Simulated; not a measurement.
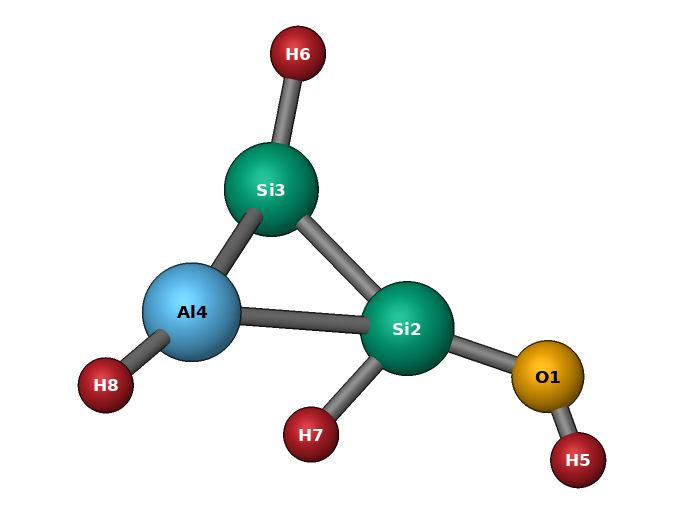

The questions are on Mulliken charges. The species has charge +1 and is a spin singlet. The computed structure is the end point of a PBE0-D4/def2-TZVP optimisation. No frequency run is at hand to confirm it as a minimum. Level of theory: RKS PBE0-D4/def2-TZVP.

List the Mulliken charges.

```
atom  value (e)
  O1      −0.45
 Si2       0.41
 Si3       0.04
 Al4       0.44
  H5       0.37
  H6       0.11
  H7       0.05
  H8       0.04
```

Mulliken values depend strongly on the basis set and can even reverse the polarity of a bond.

The PBE0-D4/def2-TZVP run behind this (8 atoms in its input) took 41 s of wall time on 2 threads of Arm Neoverse V2. The host was shared, so the time is rough. The program was a development build.
